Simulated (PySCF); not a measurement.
**C2H6Be (BeMe2): density, localisation and related maps**

Input file:

```
{"job": {"kind": "sp", "xc": "TPSSh", "basis": "ma-def2-SVP", "d3": "d3bj", "grid": 3}, "charge": 0, "multiplicity": 1}
Be     0.002524     0.000864    -0.004972
C      0.005440     0.489147     1.603829
H     -0.432819     1.503458     1.739800
H      1.031120     0.530263     2.034459
H     -0.581813    -0.196444     2.255242
C      0.000170    -0.486707    -1.613988
H     -1.028728    -0.607494    -2.021286
H      0.513303    -1.463403    -1.762424
H      0.516796     0.243299    -2.276986
```

Command:

```sh
OMP_NUM_THREADS=1 python redox_run.py task.json out
```

Geometry: PBE-D3(BJ)/ma-def2-SVP.

The calculation used PySCF, DFT single point, gas phase, functional TPSSh.

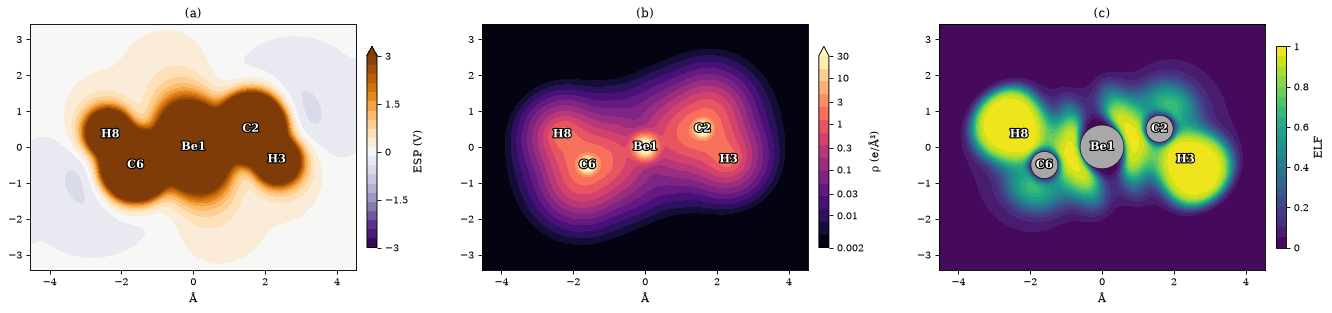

Figure 1. (a) electrostatic potential; (b) total electron density; (c) electron localisation function on the plane of atoms Be1, C6 and H8. Grey discs cover the atomic cores in the ELF map.

Question: Interpret the plot.

Answer: The section cuts through Be, C and H sites.
C–Be (1.68 Å): ρ at the midpoint is about 0.99 e/Å³; the ELF peaks at about 0.95 between the atoms; a polar covalent bond.
C–H (1.11 Å): ρ is about 1.8 e/Å³ halfway; the ELF climbs to about 1 towards the hydrogen, as it does in any bond to H; an ordinary covalent bond to hydrogen.
In this plane, outside the dense part of the molecule, the potential is most negative (−0.5 V) near C2 and C6.

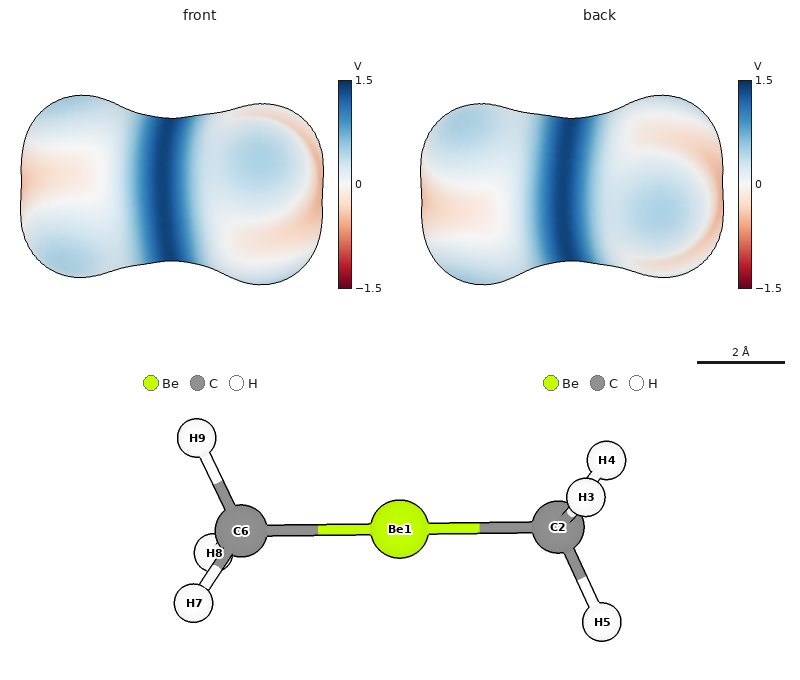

Figure 2. The molecular electrostatic potential painted on the density surface at 0.002 e/bohr³, seen from the front and from behind; red is negative and blue positive. The bare structure is drawn below in the same view.

Question: Describe the electrostatic potential map.

Answer: The most negative region (about −0.5 V) lies over C2 and C6, the most positive (about +1.4 V) over Be1.

Question: How polar is the molecule by this calculation?

Answer: Its dipole moment is zero.

Run time: the PySCF run behind this (9 atoms in its input) took 3.1 s of wall time on one thread of Intel Xeon 6975P-C, with a peak memory of 0.46 GiB. The host was shared with other jobs.
